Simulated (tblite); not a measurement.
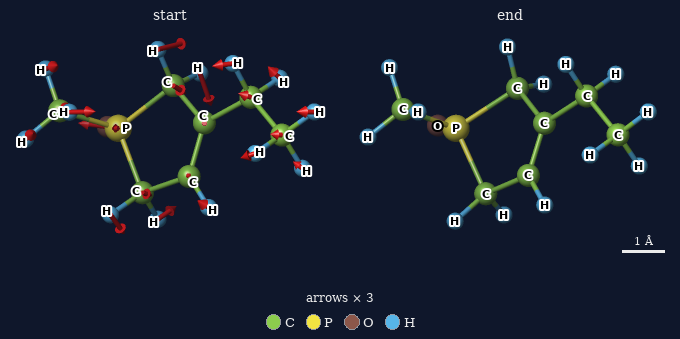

The structure of C7H13OP before (left) and after (right) a relaxation, at one scale. The red arrows give the displacements, 3 times their true length.

Style: ball-and-stick. Shown at a tilt.

Method: GFN2-xTB geometry optimisation, gas phase (tblite 0.8.0). 

Question: Describe what moved and what it gained.

Answer: Over 92 geometry steps the energy falls by 0.226 eV. The atom that moves furthest after the best rigid fit is an H atom (0.39 Å). Largest moves by element: H 0.39 Å, O 0.25 Å, C 0.21 Å, P 0.07 Å. Among the contacts that change: C–P 1.789 → 1.844 Å, C–P 1.780 → 1.831 Å, O–P 1.502 → 1.468 Å, C–C 1.354 → 1.328 Å. Among the angles between lasting bonds that change: C–P–C 98.4° → 93.1°, P–C–H 111.0° → 108.2°, H–C–H 107.4° → 110.2°. The run took 0.61 s on 1 thread of Arm Neoverse V2, with other jobs on the host.
